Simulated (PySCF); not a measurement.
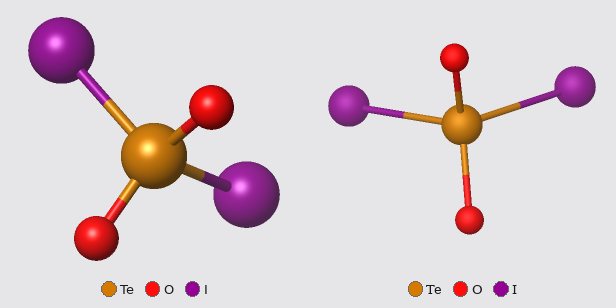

Two views of one molecule.

Computed geometry: PBE0/def2-SVP with core potentials optimisation.

**Give the formula.**

TeI2O2, 5 atoms: 1 tellurium, 2 iodine and 2 oxygen.

**How many bonds of each kind are drawn?**

2 O–Te, 2 I–Te. Sticks follow a distance rule.

**What is the point group of this geometry?**

C2v.

**How many sets of symmetry-equivalent atoms are there?**

3: 1 Te, 2 O, 2 I.

More results for the same structure follow; atom numbers are the same in all pictures, views and colours differ.

**Vibrations**

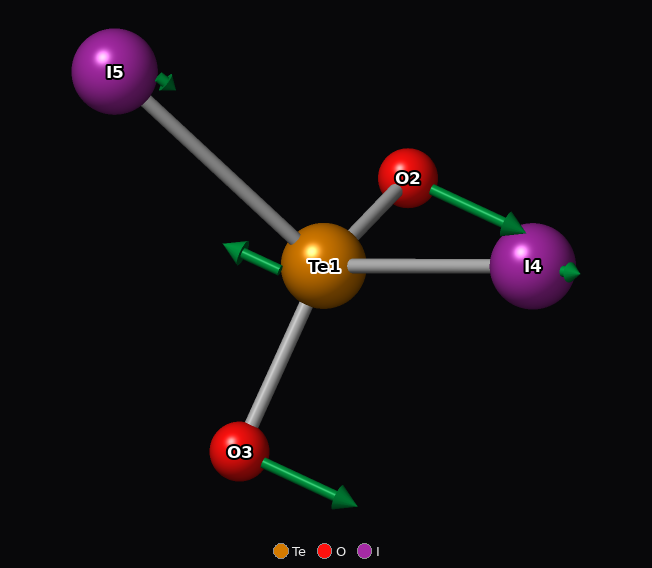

The arrows show one normal mode. Harmonic vibrations computed with RKS-based PBE0, Te def2-SVP with ECP28, O def2-SVP, I def2-SVP with ECP28; scalar-relativistic core potentials; density fitting (PySCF 2.14.0) at a stationary point of the same level.

**At what wavenumber does it lie?**

235 cm⁻¹, infrared intensity 100 km/mol; it is mode 6 of 9 counted from the lowest.

**Bond orders**

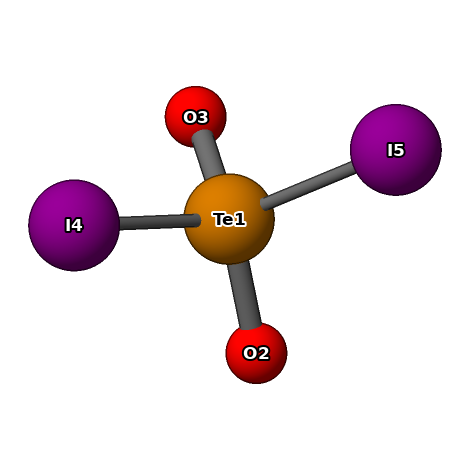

The thickness of each stick grows with its Mayer bond order. Method: PBE0/def2-SVP, core potentials on I, Te (PySCF 2.14.0).

List the Mayer bond orders of Te1–O2, Te1–I4 (one bond of each equivalent set).

```tsv
bond	Mayer order	length (Å)
Te1–O2	1.60	1.807
Te1–I4	0.82	2.724
```

**Dipole moment**

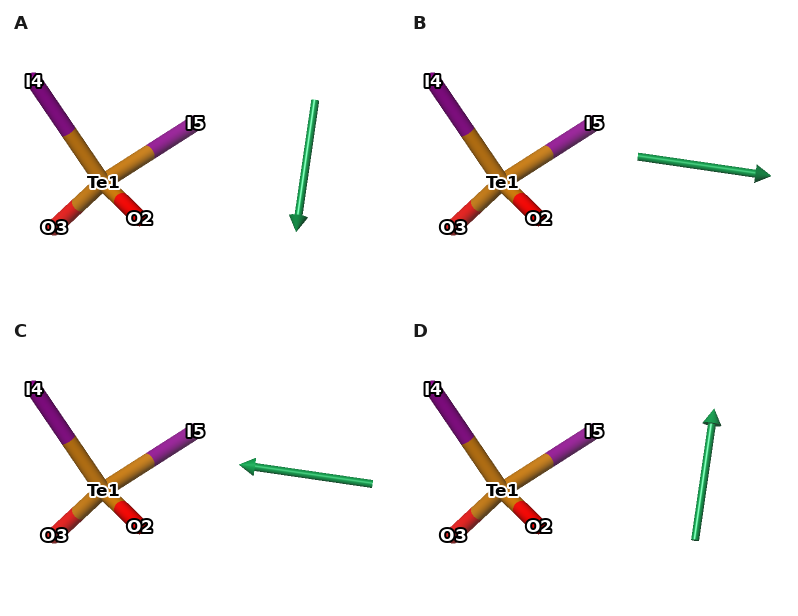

The same molecule four times, each with an arrow. Properties computed with RKS-based PBE0, Te def2-SVP with ECP28, O def2-SVP, I def2-SVP with ECP28; scalar-relativistic core potentials; density fitting (PySCF 2.14.0).

**Which arrow points along the dipole moment, from the negative to the positive end?**

D. The dipole moment is 3.20 D; it points from the side of O2, O3 to the side of I4, I5 (the outermost atoms at the two ends).

The PySCF run behind this (5 atoms in its input) needed 80 s on 2 threads of Intel Xeon 6975P-C (Granite Rapids). The host was shared, so the time is rough.
